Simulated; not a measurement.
# KAl3O: a trial structure relaxed, part 2 of 3

Aim: relax a trial structure of KAl3O and see where it ends.

DFT PBE, scalar-relativistic, plane waves, PAW. Earlier steps stand in the parts before.

## (4) Rough relaxation on the coarse mesh

input.yaml

```yaml
crystal:
  lattice:
    - [3.59544142, 0.0, 0.0]
    - [0.0, 3.59544142, 0.0]
    - [0.0, 0.0, 7.64905895]
  atoms:
    - { symbol: K, position: [0.5, 0.5, 0.0] }
    - { symbol: Al, position: [0.5, 0.5, 0.63590526] }
    - { symbol: Al, position: [0.5, 0.5, 0.36409474] }
    - { symbol: Al, position: [0.0, 0.0, 0.0] }
    - { symbol: O, position: [0.0, 0.0, 0.5] }
basis:
  ecutwfc: 420
kpoints:
  mp_grid: { grid: [6, 6, 2] }
hamiltonian:
  xc: pbe
scf:
  occupations: { method: gaussian, width: 0.1 }
  lower_state_search: "off"
output:
  forces: true
  stress: true
  eigenvalues: true
relax:
  adjacent_minimum: "off"
  f_tol: 0.04
  max_steps: 70
  cell: { stress_tol: 0.4 }
```

Run with:

```
$ dft run input.yaml --threads 1 --pin off --max-ram 2560MiB --backend cpu --events-out ev --progress --plain --runs-dir out
```

The log of the run:

```text
Warning: RAYON_NUM_THREADS=1 ignored (pool sized by the plan → 1); use --threads N
Engine: dft, x86_64-unknown-linux-gnu
Pseudopotentials: kind: paw
Pseudopotential: K, paw, valence charge 9, recommended cutoff 420 eV (normal), K.paw
Pseudopotential: Al, paw, valence charge 3, recommended cutoff 420 eV (normal), Al.paw
Pseudopotential: O, paw, valence charge 6, recommended cutoff 420 eV (normal), O.paw
Functional definition: PBE
  parameter kappa = 0.804
  parameter beta = 0.06672455060314922
  exchange = pbe_x(kappa = kappa, mu = beta*pi^2/3)
  correlation = pbe_c(beta = beta)
Crystal: 5 atoms, lattice volume = 98.881 Å³
Basis set: ecut = 420 eV, 1937 PW (Γ), exchange–correlation on 50×50×108 points (8 copies of the dense FFT grid, shifted against one another)
Bands: 17, of which v1, the nominal top of the filled ones, is band 12 counted from 1 (11 counted from 0)
Symmetry: 16 space group operations
Space group: P4/mmm (ITA 123), of the structure as read, at distance tolerance 4.6e-5 Å
k-points: 20 of 72
Non-local potential: K, projectors of the file, l = 0: 3, l = 1: 2, l = 2: 2
Non-local potential: Al, projectors of the file, l = 0: 2, l = 1: 2, l = 2: 1
Non-local potential: O, projectors of the file, l = 0: 2, l = 1: 2, l = 2: 1
PAW form: soft (Blöchl's): semilocal exchange-correlation on the pseudo side does not see the compensation charge
PAW one-centre angular grid: K, 110 points (default); XC on 64 Gauss nodes
PAW one-centre angular grid: Al, 110 points (default); XC on 64 Gauss nodes
PAW one-centre angular grid: O, 110 points (default); XC on 64 Gauss nodes
Initial density: superposition of atomic densities (neutral atoms: chi_scale 0, normalization atom), corrected by the library's trained network
Initial wavefunctions: pseudopotential atomic-orbital guess
Functional: x = pbe(κ = 0.804, μ = 0.2195149727645171), c = pbe(β = 0.06672455060314922)
SCF iter   1: F=—  HF=-3707.581374 eV  |F-HF|=—  |Δ(HF+E_count)|=         —  Δρ=4.50e-3  dr2=3.72e-2  ethr=1.77e-3  ⟨swp⟩=6.2  Hψ=1992  notcnv=0
preconditioner: auto → Kerker (q_TF=auto, 2.155 Å⁻¹)  [metal: Δε(μ)=0.109 eV  Ē_g=9.230 eV  σ=0.100 eV  W_gap=0.48  n_scr=16 (ndim 8)  ℏωp=17.5 eV  f_vac=0.000  D(μ)=2.68/eV (n_scr^D=16)]
SCF iter   2: F=—  HF=-3707.577557 eV  |F-HF|=—  |Δ(HF+E_count)|=   3.82e-3  Δρ=2.46e-3  dr2=1.64e-2  ethr=1.55e-4  ⟨swp⟩=1.0  Hψ=500  notcnv=0
SCF iter   3: F=—  HF=-3707.575822 eV  |F-HF|=—  |Δ(HF+E_count)|=   1.73e-3  Δρ=7.53e-4  dr2=7.15e-4  ethr=6.85e-5  ⟨swp⟩=2.0  Hψ=390  notcnv=0  defer=1
SCF iter   4: F=—  HF=-3707.575795 eV  |F-HF|=—  |Δ(HF+E_count)|=   2.78e-5  Δρ=2.22e-4  dr2=6.59e-5  ethr=2.98e-6  ⟨swp⟩=1.9  Hψ=391  notcnv=0
SCF iter   5: F=—  HF=-3707.575803 eV  |F-HF|=—  |Δ(HF+E_count)|=   8.08e-6  Δρ=4.21e-5  dr2=3.80e-6  ethr=2.74e-7  ⟨swp⟩=2.0  Hψ=464  notcnv=0
SCF iter   6: F=—  HF=-3707.575803 eV  |F-HF|=—  |Δ(HF+E_count)|=   5.23e-7  Δρ=1.35e-5  dr2=2.31e-7  ethr=1.59e-8  ⟨swp⟩=1.8  Hψ=401  notcnv=0
SCF iter   7: F=-3707.575803 eV  HF=-3707.575803 eV  |F-HF|=7.23e-10  |Δ(HF+E_count)|=   7.77e-8  Δρ=2.47e-6  dr2=8.67e-9  ethr=4.17e-10  ⟨swp⟩=6.7  Hψ=1604  notcnv=0
SCF 1 converged in 7 iterations: F = -3707.575803 eV  dr2 = 8.67e-9
relax step   1: F+E_penalty+E_count = -3707.57580326 eV  Δ(F+E_penalty+E_count) = +0.000e0 eV  max|allowed force component| = 4.428e0 eV/Å  Δτ_max = 0.0000 Å  P = +15.520 GPa  Ω = 98.881 Å³  (7 SCF iters, dr2 threshold 1.00e-7 eV, accepted)
Crystal: 5 atoms, lattice volume = 107.752 Å³
Basis set: ecut = 420 eV, 2107 PW (Γ), exchange–correlation on 50×50×108 points (8 copies of the dense FFT grid, shifted against one another)
Initial density: handed on by an earlier stage of this run
Initial wavefunctions: those handed on with the density
SCF iter   1: F=—  HF=-3708.770609 eV  |F-HF|=—  |Δ(HF+E_count)|=         —  Δρ=1.77e-2  dr2=9.23e-1  ethr=3.10e-3  ⟨swp⟩=5.0  Hψ=1650  notcnv=0
preconditioner: auto → none  [insulator: Δε(μ)=0.121 eV  Ē_g=9.118 eV  σ=0.100 eV  W_gap=0.58  n_scr=16 (ndim 8)  ℏωp=16.8 eV  f_vac=0.000  D(μ)=1.90/eV (n_scr^D=8)  ε∞_Penn≈4.4]
SCF iter   2: F=—  HF=-3708.671086 eV  |F-HF|=—  |Δ(HF+E_count)|=   9.95e-2  Δρ=5.07e-3  dr2=8.82e-2  ethr=3.10e-3  ⟨swp⟩=1.4  Hψ=513  notcnv=0
SCF iter   3: F=—  HF=-3708.661225 eV  |F-HF|=—  |Δ(HF+E_count)|=   9.86e-3  Δρ=2.38e-3  dr2=3.15e-2  ethr=3.67e-4  ⟨swp⟩=2.0  Hψ=469  notcnv=0  defer=7
SCF iter   4: F=—  HF=-3708.658242 eV  |F-HF|=—  |Δ(HF+E_count)|=   2.98e-3  Δρ=7.85e-4  dr2=2.24e-3  ethr=1.31e-4  ⟨swp⟩=1.0  Hψ=431  notcnv=0  defer=8
SCF iter   5: F=—  HF=-3708.658068 eV  |F-HF|=—  |Δ(HF+E_count)|=   1.73e-4  Δρ=2.38e-4  dr2=1.02e-4  ethr=9.32e-6  ⟨swp⟩=1.1  Hψ=350  notcnv=0  defer=8
SCF iter   6: F=—  HF=-3708.657926 eV  |F-HF|=—  |Δ(HF+E_count)|=   1.42e-4  Δρ=5.85e-5  dr2=6.54e-6  ethr=4.24e-7  ⟨swp⟩=1.8  Hψ=384  notcnv=0  defer=9
SCF iter   7: F=-3708.657927 eV  HF=-3708.657927 eV  |F-HF|=1.46e-7  |Δ(HF+E_count)|=   7.58e-7  Δρ=8.84e-6  dr2=2.00e-7  ethr=2.08e-9  ⟨swp⟩=5.9  Hψ=1664  notcnv=0
SCF 2 converged in 7 iterations: F = -3708.657927 eV  dr2 = 2.00e-7
relax step   2: F+E_penalty+E_count = -3708.65792698 eV  Δ(F+E_penalty+E_count) = -1.082e0 eV  max|allowed force component| = 9.927e-1 eV/Å  Δτ_max = 0.0535 Å  P = +8.352 GPa  Ω = 107.752 Å³  energy of the carried Pulay correction = -7.451e-3 eV  (7 SCF iters, dr2 threshold 5.00e-7 eV, accepted)
Crystal: 5 atoms, lattice volume = 117.748 Å³
Basis set: ecut = 420 eV, 2325 PW (Γ), exchange–correlation on 50×50×108 points (8 copies of the dense FFT grid, shifted against one another)
SCF iter   1: F=—  HF=-3709.248246 eV  |F-HF|=—  |Δ(HF+E_count)|=         —  Δρ=1.90e-2  dr2=1.54e0  ethr=3.10e-3  ⟨swp⟩=5.0  Hψ=1656  notcnv=0
preconditioner: auto → Kerker (q_TF=auto, 2.093 Å⁻¹)  [metal: Δε(μ)=0.089 eV  Ē_g=8.009 eV  σ=0.100 eV  W_gap=0.46  n_scr=16 (ndim 8)  ℏωp=15.3 eV  f_vac=0.000  D(μ)=1.70/eV (n_scr^D=4)]
SCF iter   2: F=—  HF=-3709.130573 eV  |F-HF|=—  |Δ(HF+E_count)|=   1.18e-1  Δρ=6.49e-3  dr2=4.46e-1  ethr=3.10e-3  ⟨swp⟩=1.1  Hψ=501  notcnv=0
SCF iter   3: F=—  HF=-3709.083282 eV  |F-HF|=—  |Δ(HF+E_count)|=   4.73e-2  Δρ=3.33e-3  dr2=2.97e-2  ethr=1.86e-3  ⟨swp⟩=1.3  Hψ=340  notcnv=0  defer=4
SCF iter   4: F=—  HF=-3709.078444 eV  |F-HF|=—  |Δ(HF+E_count)|=   4.84e-3  Δρ=1.79e-3  dr2=1.19e-2  ethr=1.24e-4  ⟨swp⟩=2.0  Hψ=586  notcnv=0  defer=6
SCF iter   5: F=—  HF=-3709.077724 eV  |F-HF|=—  |Δ(HF+E_count)|=   7.19e-4  Δρ=9.52e-4  dr2=2.43e-3  ethr=4.95e-5  ⟨swp⟩=1.8  Hψ=350  notcnv=0  defer=6
SCF iter   6: F=—  HF=-3709.077577 eV  |F-HF|=—  |Δ(HF+E_count)|=   1.47e-4  Δρ=1.06e-4  dr2=2.34e-5  ethr=1.01e-5  ⟨swp⟩=1.1  Hψ=333  notcnv=0  defer=6
SCF iter   7: F=—  HF=-3709.077528 eV  |F-HF|=—  |Δ(HF+E_count)|=   4.98e-5  Δρ=2.15e-5  dr2=1.39e-6  ethr=9.75e-8  ⟨swp⟩=2.3  Hψ=457  notcnv=0  defer=6
SCF iter   8: F=-3709.077528 eV  HF=-3709.077528 eV  |F-HF|=1.13e-8  |Δ(HF+E_count)|=   8.50e-8  Δρ=4.32e-6  dr2=4.76e-8  ethr=2.08e-9  ⟨swp⟩=6.8  Hψ=1496  notcnv=0
SCF 3 converged in 8 iterations: F = -3709.077528 eV  dr2 = 4.76e-8
relax step   3: F+E_penalty+E_count = -3709.07752759 eV  Δ(F+E_penalty+E_count) = -4.196e-1 eV  max|allowed force component| = 5.667e-1 eV/Å  Δτ_max = 0.0141 Å  P = +4.267 GPa  Ω = 117.748 Å³  energy of the carried Pulay correction = -1.512e-2 eV  (8 SCF iters, dr2 threshold 5.00e-7 eV, accepted)
[... 12 lines left out ...]
relax step   4: F+E_penalty+E_count = -3709.26163068 eV  Δ(F+E_penalty+E_count) = -1.841e-1 eV  max|allowed force component| = 8.638e-3 eV/Å  Δτ_max = 0.0015 Å  P = +0.692 GPa  Ω = 130.034 Å³  energy of the carried Pulay correction = -2.364e-2 eV  (8 SCF iters, dr2 threshold 5.00e-7 eV, accepted)
[... 11 lines left out ...]
relax step   5: F+E_penalty+E_count = -3709.26765675 eV  Δ(F+E_penalty+E_count) = -6.026e-3 eV  max|allowed force component| = 2.426e-2 eV/Å  Δτ_max = 0.0079 Å  P = +0.072 GPa  Ω = 132.907 Å³  energy of the carried Pulay correction = -2.550e-2 eV  (6 SCF iters, dr2 threshold 5.00e-7 eV, accepted)
[... 12 lines left out ...]
relax step   6: F+E_penalty+E_count = -3709.40141861 eV  Δ(F+E_penalty+E_count) = -1.338e-1 eV  max|allowed force component| = 1.723e-2 eV/Å  Δτ_max = 0.0000 Å  P = +1.204 GPa  Ω = 132.907 Å³  stress off target by 1.81e0 GPa  SCF on the basis re-selected at this cell (its energy is not comparable with the rows above)  (7 SCF iters)
[... 13 lines left out ...]
relax step   7: F+E_penalty+E_count = -3709.42731875 eV  Δ(F+E_penalty+E_count) = -2.590e-2 eV  max|allowed force component| = 1.351e-2 eV/Å  Δτ_max = 0.0102 Å  P = +0.386 GPa  Ω = 138.562 Å³  energy of the carried Pulay correction = -4.425e-3 eV  (7 SCF iters, dr2 threshold 5.00e-7 eV, accepted)
[... 12 lines left out ...]
relax step   8: F+E_penalty+E_count = -3709.42782730 eV  Δ(F+E_penalty+E_count) = -5.085e-4 eV  max|allowed force component| = 5.000e-2 eV/Å  Δτ_max = 0.0121 Å  P = -0.016 GPa  Ω = 142.318 Å³  energy of the carried Pulay correction = -8.194e-3 eV  (7 SCF iters, dr2 threshold 5.00e-7 eV, accepted)
[... 11 lines left out ...]
relax step   9: F+E_penalty+E_count = -3709.42849104 eV  Δ(F+E_penalty+E_count) = -6.637e-4 eV  max|allowed force component| = 8.451e-3 eV/Å  Δτ_max = 0.0046 Å  P = -0.006 GPa  Ω = 141.931 Å³  energy of the carried Pulay correction = -7.771e-3 eV  (6 SCF iters, dr2 threshold 1.56e-7 eV, accepted)
Basis set: ecut = 420 eV, 2775 PW (Γ), exchange–correlation on 54×54×128 points (8 copies of the dense FFT grid, shifted against one another)
iter 1 solved again at ethr=3.40e-6 eV; its pass at ethr=3.10e-3 eV (dr2=8.15e-4 eV) is discarded
SCF iter   1: F=—  HF=-3709.436775 eV  |F-HF|=—  |Δ(HF+E_count)|=         —  Δρ=2.91e-4  dr2=3.19e-5  ethr=3.40e-6  ⟨swp⟩=2.6  Hψ=2795  notcnv=0
preconditioner: auto → Kerker (q_TF=auto, 2.029 Å⁻¹)  [metal: Δε(μ)=0.074 eV  Ē_g=3.849 eV  σ=0.100 eV  W_gap=0.39  n_scr=16 (ndim 8)  ℏωp=11.7 eV  f_vac=0.000  D(μ)=3.37/eV (n_scr^D=18)]
SCF iter   2: F=—  HF=-3709.436868 eV  |F-HF|=—  |Δ(HF+E_count)|=   9.22e-5  Δρ=1.31e-4  dr2=3.32e-6  ethr=1.33e-7  ⟨swp⟩=2.0  Hψ=430  notcnv=0
SCF iter   3: F=—  HF=-3709.436913 eV  |F-HF|=—  |Δ(HF+E_count)|=   4.56e-5  Δρ=2.05e-5  dr2=1.42e-7  ethr=1.38e-8  ⟨swp⟩=2.0  Hψ=557  notcnv=0
SCF iter   4: F=—  HF=-3709.436915 eV  |F-HF|=—  |Δ(HF+E_count)|=   1.93e-6  Δρ=1.39e-6  dr2=3.24e-9  ethr=5.92e-10  ⟨swp⟩=2.0  Hψ=553  notcnv=0
iter 5 did not close the SCF: its close was put off for the readings that it lacked (scf_convergence_deferred on its scf_iter line)
SCF iter   5: F=-3709.436915 eV  HF=-3709.436915 eV  |F-HF|=9.46e-11  |Δ(HF+E_count)|=   1.48e-9  Δρ=3.63e-7  dr2=3.68e-10  ethr=1.35e-11  ⟨swp⟩=2.3  Hψ=494  notcnv=0
SCF iter   6: F=-3709.436915 eV  HF=-3709.436915 eV  |F-HF|=6.37e-12  |Δ(HF+E_count)|=  6.14e-11  Δρ=9.88e-8  dr2=3.78e-11  ethr=1.53e-12  ⟨swp⟩=2.1  Hψ=1004  notcnv=0
SCF 10 converged in 6 iterations: F = -3709.436915 eV  dr2 = 3.78e-11
relax step  10: F+E_penalty+E_count = -3709.43691522 eV  Δ(F+E_penalty+E_count) = -8.424e-3 eV  max|allowed force component| = 8.436e-3 eV/Å  Δτ_max = 0.0000 Å  P = +0.014 GPa  Ω = 141.931 Å³  stress off target by 3.40e-2 GPa  SCF on the basis re-selected at this cell (its energy is not comparable with the rows above)  (6 SCF iters)
basis re-selected at this cell: Δ(F+E_penalty+E_count) = -8.424e-3 eV, ΔP = +0.020 GPa vs the last step (what re-selecting the basis moved, of the pressure what is left beyond the Pulay correction that the steps carried, after the strain that the cell walked since its last selection, with what the two solves' SCF thresholds leave and, on support functions, any second-order correction that the steps lacked; it is no measure of the basis error at this ecutwfc). The dense FFT grid was sized anew with the basis: this SCF ran on 27×27×64 points, the steps before it on 27×27×60, so part of this shift can come from that change (see relax.cell in the input reference). This SCF's stress stands 3.40e-2 GPa from its target on what of the cell is left free (relax.cell.stress_tol is 4.00e-1 GPa) and its largest allowed force component is 8.44e-3 eV/Å (relax.f_tol is 4.00e-2 eV/Å): within both
SCF converged after 6 iterations
Free energy (F): -3709.436915 eV
Harris-Foulkes:  -3709.436915 eV  (|F-HF|=6.37e-12)
Internal energy: -3709.420046 eV  (E = F + TS)
E sigma→0 (E₀):  -3709.428481 eV
Entropy (-TS):   -0.016869 eV (-3.374 meV/atom)
Fermi energy:    2.769877 eV
--- Per-component energies (eV) ---
  E_band       = -145.474510
  E_kinetic    = 476.659348
  E_local      = -1254.521878  (includes V_loc(G=0)·N_el)
  E_nonlocal   = 97.232359
  E_hartree    = 470.445505
  E_xc         = -317.864687
  E_vxc        = -331.902147  (∫ρ·V_xc dr)
  E_paw        = -2340.035767  (= ΣΔE_a)
  E_vpaw       = -73.835342  (= ΣTr[D̂ρ^β])
  E_aug_tail   = 0.002237  (compensation charges beyond the density's cutoff)
  E_ewald      = -841.337163
  E_smearing   = -0.016869  (= −TS)
  E_closure    = -0.000000  (closes the sum)
  Σ components = -3709.436915   (vs F -3709.436915, Δ=0.00e0)
--- Forces (eV/Å), atoms counted from 1 ---
  atom   1  K      0.00000000     0.00000000     0.00000000
  atom   2  Al     0.00000000     0.00000000    -0.00843620
  atom   3  Al     0.00000000     0.00000000     0.00843620
  atom   4  Al     0.00000000    -0.00000000     0.00000000
  atom   5  O     -0.00000000    -0.00000000     0.00000000
  max |Σ_I F_I| component: 1.23e-31 eV/Å
--- Stress (GPa, compression-positive) ---
        0.004663       0.000000       0.000000
        0.000000       0.004663       0.000000
        0.000000       0.000000       0.033971
  P = ⅓ Tr σ = 0.0144 GPa (0.144 kbar)
--- Band table (eV; the first three rows and the last of 20) ---
  k-point 0: bands = ["-28.1878", "-12.6478", "-11.8399", "-11.8399", "-11.6615", "-3.1709", "-2.0400", "-1.0409", "1.6839", "1.6839", "2.3384", "2.6225", "4.0847", "4.4903", "5.9475", "5.9475", "7.1693"]
  k-point 1: bands = ["-28.1878", "-12.6480", "-11.8399", "-11.8399", "-11.6613", "-3.0721", "-2.3609", "-0.5882", "1.6170", "1.6834", "1.6834", "2.5949", "4.4934", "5.3994", "5.9535", "5.9535", "6.8425"]
  k-point 2: bands = ["-28.1828", "-12.6304", "-11.9344", "-11.8307", "-11.6525", "-2.9098", "-2.0022", "-0.8250", "1.6619", "1.7539", "2.3344", "2.8470", "3.7019", "3.7256", "5.2695", "5.8673", "6.5159"]
  k-point 19: bands = ["-28.1502", "-12.5266", "-12.1021", "-12.1021", "-11.5936", "-1.3693", "-1.1655", "0.4826", "0.4826", "1.4177", "1.9399", "2.9744", "2.9744", "4.2381", "4.3603", "4.4181", "4.4181"]
--- Relaxed structure (8 steps of the walk, 8 accepted, 2 SCFs on fresh bases) ---
  F+E_penalty+E_count = -3709.43691522 eV   max|allowed force component| = 8.436e-3 eV/Å   (the final SCF, on the basis selected at the relaxed cell)
  cell:  # Å, volume = 141.9309 Å³
    - [3.945186801249461, -5.802657388772184e-34, 0.0]
    - [-1.1792497273956374e-33, 3.945186801249461, 0.0]
    - [0.0, 0.0, 9.118884492551505]
  atoms:
    - { symbol: K, position: [0.5, 0.5, 9.071565468726356e-20] }
    - { symbol: Al, position: [0.5, 0.5, 0.6378961519439319] }
    - { symbol: Al, position: [0.5, 0.5, 0.36210384805606777] }
    - { symbol: Al, position: [2.5527491117406163e-34, -3.62302056309744e-35, 9.071565468726356e-20] }
    - { symbol: O, position: [2.9503083996346464e-35, 6.245865654545688e-36, 0.49999999999999994] }
```

It took 65 s on 1 thread of Intel Xeon at 2.50GHz (Skylake/Cascade Lake), shared host; peak memory 0.41 GiB.

The steps of the relaxation:

```
step  energy from step 1 (eV/cell)  largest force component (eV/Å)  pressure (GPa)  volume (Å³)
   1                        0.0000                          4.4279           15.52        98.88
   2                       -1.0821                          0.9927            8.35       107.75
   3                       -1.5017                          0.5667            4.27       117.75
   4                       -1.6858                          0.0086            0.69       130.03
   5                       -1.6919                          0.0243            0.07       132.91
   6                       -1.8256                          0.0172            1.20       132.91
   7                       -1.8515                          0.0135            0.39       138.56
   8                       -1.8520                          0.0500           -0.02       142.32
   9                       -1.8527                          0.0085           -0.01       141.93
  10                       -1.8611                          0.0084            0.01       141.93
```

Step 1 is the start. Steps 6, 10 each repeat the geometry before them on a plane-wave basis chosen anew, so the energy can jump there without any move.

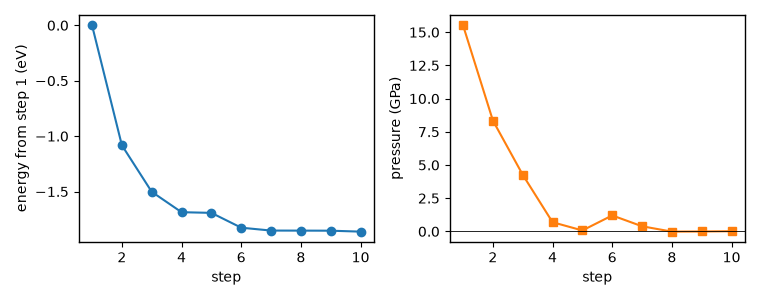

Energy and pressure along the relaxation.

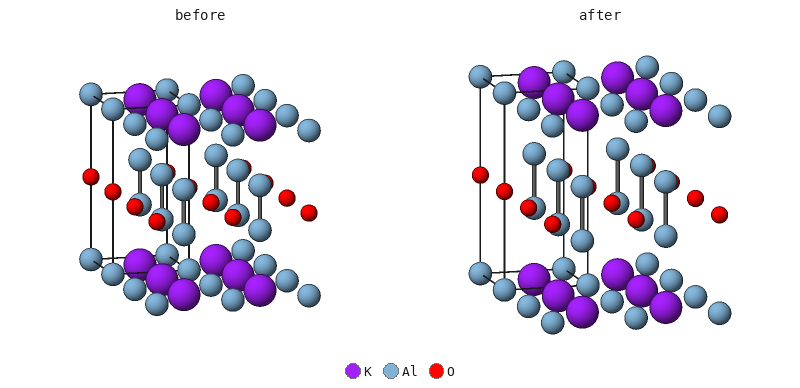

Before and after, at one scale.

|  | before | after | change |
| --- | --- | --- | --- |
| a (Å) | 3.595 | 3.945 | +9.7 % |
| b (Å) | 3.595 | 3.945 | +9.7 % |
| c (Å) | 7.649 | 9.119 | +19.2 % |
| volume (Å³/atom) | 19.78 | 28.39 | +43.5 % |
| shortest distance (Å) | 2.079 | 2.515 | +21.0 % |
| space group (0.01 Å) | P4/mmm | P4/mmm | same |

The run keeps the 16 symmetry operations of the start, so it could not have lowered the symmetry.

(Part 2 of 3 ends here.)
